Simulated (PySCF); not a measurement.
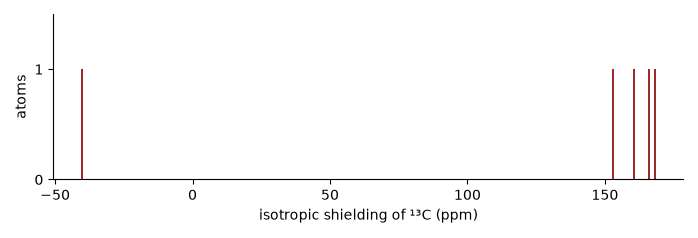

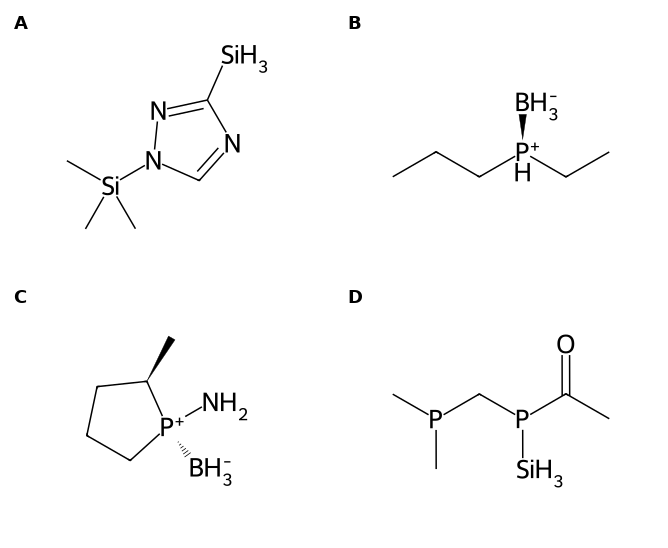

The sticks are computed shieldings of one of the molecules, for one fixed geometry (GFN2-xTB) with near-equal lines merged to their mean. Low shielding means a high chemical shift. Method: GIAO PBE0/pcSseg-1 NMR shielding, non-relativistic, gas phase (PySCF 2.14.0).

Question: Which molecule gives this pattern?

Answer: D, `CC(=O)P([SiH3])CP(C)C`. Its 5 C atoms give lines at −40.3, 152.8, 160.8, 166.2, 168.2 ppm.

The geometry is semi-empirical. Around B, P, Si such bond lengths and angles can be off by a tenth of an ångström or more and by several degrees, and values that hang on the shape move with them.

Time and hardware: 4 timed runs behind this (PBE0/pcSseg-1 NMR shielding; inputs of 23 atoms) took 87 s to 2.9 min of wall time each, on one thread (processor not recorded).
